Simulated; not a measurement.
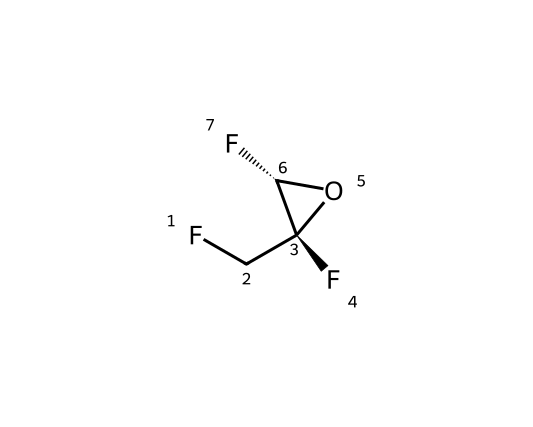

A structural formula, with wedges where it has stereocentres; small numbers name the atoms. The configuration is that of a computed structure (PBE-D4/def2-SVP).

### Give the R/S and E/Z labels.

C3: S; C6: S.

Time and hardware: the calculation behind this (10 atoms in its input) took 26 s (wall time) on 4 threads of Intel Xeon at 2.5 GHz. The host was shared with other jobs. The program was a development build.
